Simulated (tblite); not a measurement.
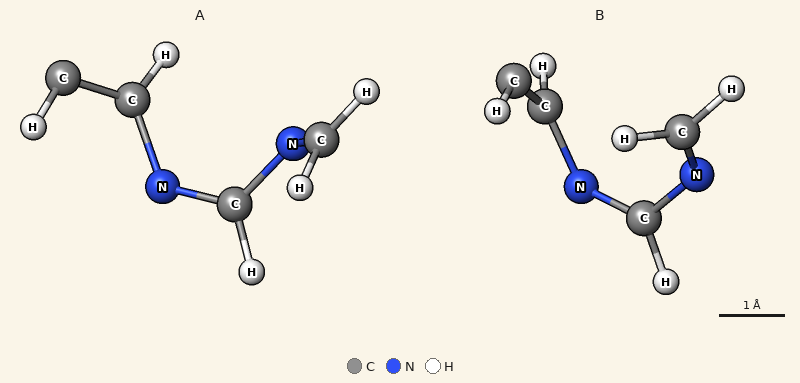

Two geometries of C4H5N2 (multiplicity 2), drawn at one scale. One is the start of a relaxation, the other its converged end. A ball-and-stick model, seen at a tilt.

Theory: GFN2-xTB geometry optimisation, gas phase (tblite 0.8.0). 

Question: Which of the two is the end point?

Answer: Structure B is the relaxed one. The largest move after the best rigid fit is that of an H atom, 1.41 Å. By element the largest moves are H 1.41 Å, C 0.97 Å, N 0.50 Å. Some distances before and after: C–N 1.399 → 1.348 Å, C–N 1.440 → 1.392 Å, C–N 1.288 → 1.254 Å, C–H 1.091 → 1.068 Å. Among the angles between lasting bonds that change: C–C–H 117.3° → 135.4°, C–C–N 116.9° → 125.6°, N–C–H 120.9° → 112.5°. Groups turn about C–N by about 70°, C–N by about 60°. The energy falls by 0.502 eV in 108 geometry steps. The run took 0.42 s on 1 thread of Arm Neoverse V1 (shared host).
